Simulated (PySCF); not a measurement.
# C$_{5}$H$_{10}$OSSi: what the fields show

```json
{"atom": "C", "x (Å)": "-2.4323", "y (Å)": "-0.1592", "z (Å)": "0.9501"}
{"atom": "C", "x (Å)": "-2.2170", "y (Å)": "-0.5500", "z (Å)": "-0.2985"}
{"atom": "Si", "x (Å)": "-0.8633", "y (Å)": "-1.7523", "z (Å)": "-0.8046"}
{"atom": "S", "x (Å)": "0.8267", "y (Å)": "-0.5691", "z (Å)": "-1.5062"}
{"atom": "C", "x (Å)": "0.9723", "y (Å)": "0.6719", "z (Å)": "-0.1440"}
{"atom": "C", "x (Å)": "1.8996", "y (Å)": "1.7968", "z (Å)": "-0.5499"}
{"atom": "C", "x (Å)": "1.5047", "y (Å)": "-0.2419", "z (Å)": "0.9061"}
{"atom": "O", "x (Å)": "0.8264", "y (Å)": "-0.8370", "z (Å)": "1.7050"}
{"atom": "H", "x (Å)": "-3.2048", "y (Å)": "0.5503", "z (Å)": "1.2079"}
{"atom": "H", "x (Å)": "-1.8395", "y (Å)": "-0.5330", "z (Å)": "1.7693"}
{"atom": "H", "x (Å)": "-2.8356", "y (Å)": "-0.1376", "z (Å)": "-1.0889"}
{"atom": "H", "x (Å)": "-0.3913", "y (Å)": "-2.6002", "z (Å)": "0.2784"}
{"atom": "H", "x (Å)": "-1.2000", "y (Å)": "-2.4775", "z (Å)": "-2.0221"}
{"atom": "H", "x (Å)": "-0.0329", "y (Å)": "1.0250", "z (Å)": "0.0948"}
{"atom": "H", "x (Å)": "1.9999", "y (Å)": "2.5075", "z (Å)": "0.2685"}
{"atom": "H", "x (Å)": "1.5012", "y (Å)": "2.3127", "z (Å)": "-1.4198"}
{"atom": "H", "x (Å)": "2.8816", "y (Å)": "1.4037", "z (Å)": "-0.8031"}
{"atom": "H", "x (Å)": "2.5956", "y (Å)": "-0.4040", "z (Å)": "0.8387"}
```

Geometry: GFN2-xTB.

Theory: PBE0/pcSseg-1, SCF density, gas phase, non-relativistic in PySCF 2.14.0.

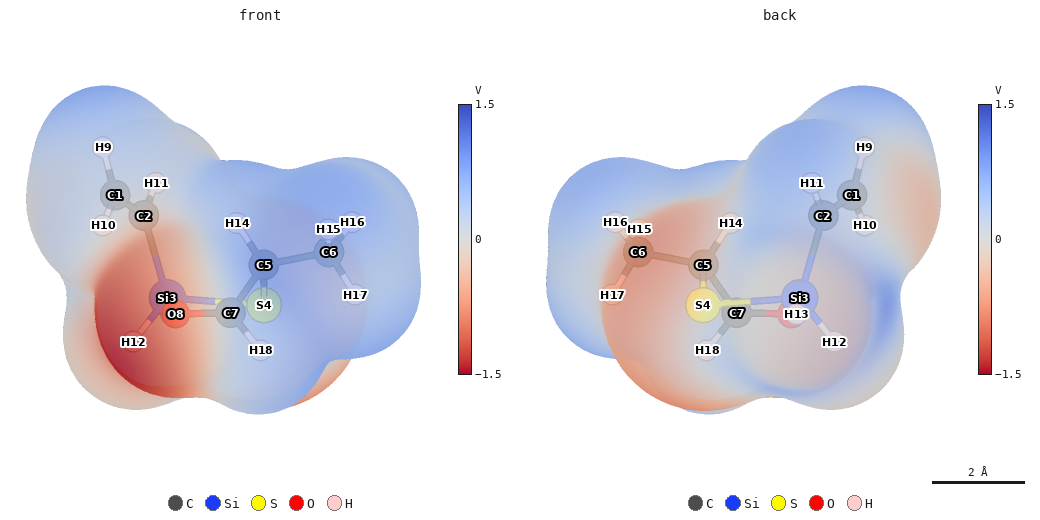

Figure 1. The molecular electrostatic potential painted on the density surface at 0.001 e/bohr³, seen from the front and from behind; the colour scale runs from red (negative) to blue (positive).

Q: Which sites attract a positive test charge, and which a negative one?

A: A positive charge is drawn to the negative regions and a negative charge to the positive ones. The most negative region (about −1.4 V, or −32 kcal/mol for a unit charge) lies over O8, the most positive (about +0.8 V, or +18 kcal/mol for a unit charge) over Si3, C7 and H15. O8 is a likely acceptor of a hydrogen bond.

Q: How polar is the molecule by this calculation?

A: Its dipole moment is 2.00 D.

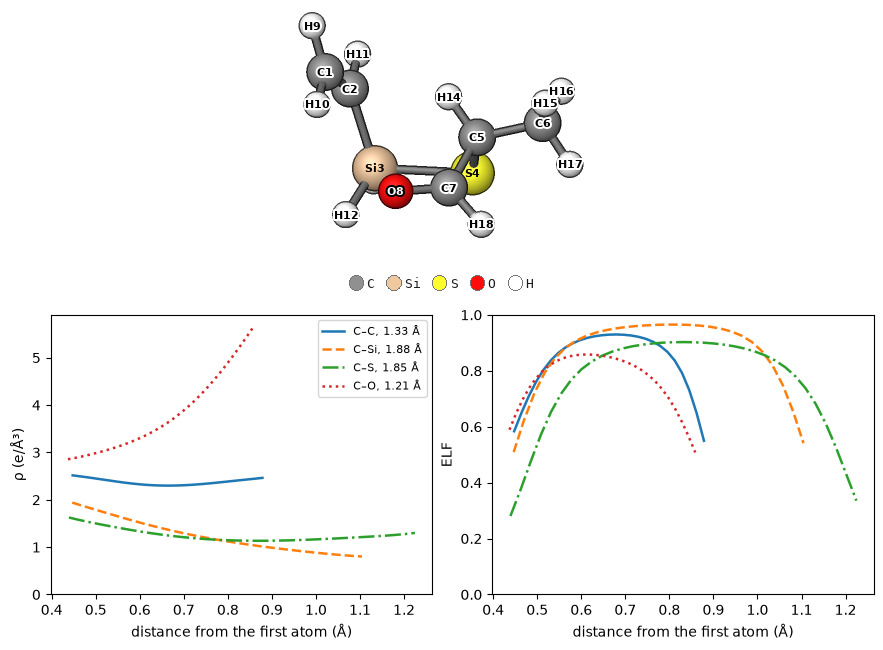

Figure 2. Electron density and ELF along straight lines between neighbouring atoms. The curves leave out the atomic cores. The structure is drawn too.

Q: What kind of bonding do the profiles show?

A: C–C (1.33 Å): ρ at the midpoint is about 2.3 e/Å³; the ELF peaks at about 0.95 between the atoms (a multiple bond).
C–Si (1.88 Å): ρ is about 0.94 e/Å³ halfway; the ELF peaks at about 0.95 between the atoms: localised, covalent bonding.
C–S (1.85 Å): ρ is about 1.1 e/Å³ halfway; the ELF peaks at about 0.90 between the atoms; a shared electron pair.
C–O (1.21 Å): the density is about 3.3 e/Å³ at the midpoint; the ELF peaks at about 0.85 between the atoms (a short, multiple covalent bond).

Cost: the PBE0/pcSseg-1 NMR shielding run behind this (18 atoms in its input) needed 74 s (wall time) on one thread of Arm Neoverse N1, with a peak memory of 0.9 GiB. The host was shared with other jobs.
